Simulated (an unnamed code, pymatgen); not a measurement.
# Zn₂SnS₄: calculated diffraction lines

Space group Cmmm (no. 65), a = 7.3269 Å, b = 10.3678 Å, c = 3.6550 Å.

| site | atom | x | y | z |
| --- | --- | --- | --- | --- |
| 2a | Sn | 0 | 0 | 0 |
| 4f | Zn | 1/4 | 1/4 | 1/2 |
| 4h | S | 0.7527 | 0 | 1/2 |
| 4i | S | 1/2 | 0.7455 | 0 |

A made-up structure: cell and coordinates come from a PBE relaxation of a made-up starting structure.

Give the powder pattern for Cu Kα (mean) X-rays, λ = 1.54184 Å, 2θ from 0° to 60° (lines of intensity 0.1 or more; isotropic B of 0.33 Å² (Sn), 0.4 Å² (Zn) and 0.43 Å² (S)).

```
2θ (°)   d (Å)      I  hkl
14.805  5.9835   78.9  110
17.105  5.1839    1.1  020
24.296  3.6634    0.5  200
24.353  3.6550    0.5  001
28.558  3.1257   14.2  130
28.619  3.1191   31.0  111
29.865  2.9918   15.6  220
29.912  2.9871   15.6  021
34.606  2.5920   50.2  040
34.669  2.5874  100.0  201
37.846  2.3772    7.0  310
37.874  2.3755   12.7  131
38.902  2.3151    0.5  221
42.734  2.1159    0.2  240
42.769  2.1143    0.2  041
45.460  1.9952    4.9  150
45.476  1.9945    3.6  330
45.518  1.9928    9.0  311
49.779  1.8317   16.4  400
49.795  1.8312   65.3  241
49.903  1.8275   16.2  002
52.234  1.7513    6.1  151
52.249  1.7508    5.2  331
52.346  1.7478    5.6  112
58.380  1.5807    2.1  350
58.505  1.5776    3.5  132
59.113  1.5628    2.4  260
59.140  1.5622    2.4  061
59.168  1.5615    4.8  421
59.250  1.5595    4.8  222
```

The strongest lines are 201 at 34.67°, 110 at 14.80° and 241 at 49.80°. Calculated with pymatgen: kinematic powder X-ray diffraction, neutral independent atoms without anomalous dispersion, Lorentz-polarisation factor of an unpolarised beam without monochromator. The library's third form-factor coefficient of Sn was corrected from 2.118 to 2.78.

Intensity goes as |F|² × multiplicity × Lorentz-polarisation factor, with F = Σ f exp(−B s²) × Σ exp 2πi(hx + ky + lz) over the elements, s = sin θ/λ (f in electrons):

| hkl | s (Å⁻¹) | Sn: f·T × phase sum | Zn: f·T × phase sum | S: f·T × phase sum | abs F | m | LP | I |
| --- | --- | --- | --- | --- | --- | --- | --- | --- |
| 201 | 0.193 | 40.23 × (2.00) | 24.18 × (4.00) | 11.12 × (8.00) | 266.1 | 4 | 19.8 | 100.0 |
| 310 | 0.210 | 39.14 × (2.00) | 23.50 × (0.00) | 10.64 × (-0.09) | 77.3 | 4 | 16.3 | 7.0 |
| 131 | 0.210 | 39.13 × (2.00) | 23.50 × (0.00) | 10.64 × (-0.40) | 74.0 | 8 | 16.3 | 12.7 |

For 201, |F| is 100 % of what all atoms in phase would give; for 131 it is 29 %.

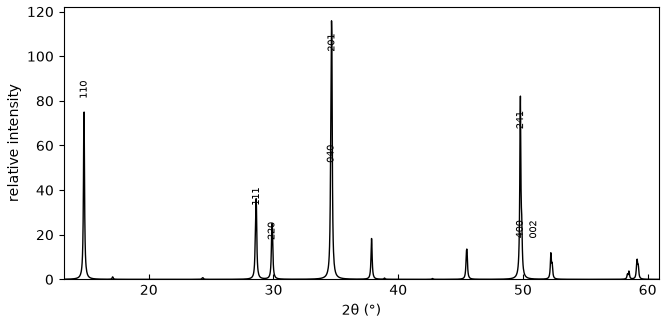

The lines, drawn with a common width; the strongest carry their indices.

Measured cost of the runs behind these results (Zn2SnS4), all on 4 threads of Arm Neoverse V2, shared host:

| program | run | level | atoms | k-mesh | cutoff | wall time |
| --- | --- | --- | --- | --- | --- | --- |
| pymatgen | X-ray powder pattern | – | – | – | – | 1.1 s |
| unnamed code | cell relaxation | PBE | 7 | 4×4×7 | 420 eV | 14 s |

[Logs are printed without paths, hosts, clocks, repeated set-up lines and the standing remarks that a program may print on its own settings, such as how far it seeks lower states.]

[A formula made up here can match a known compound.]
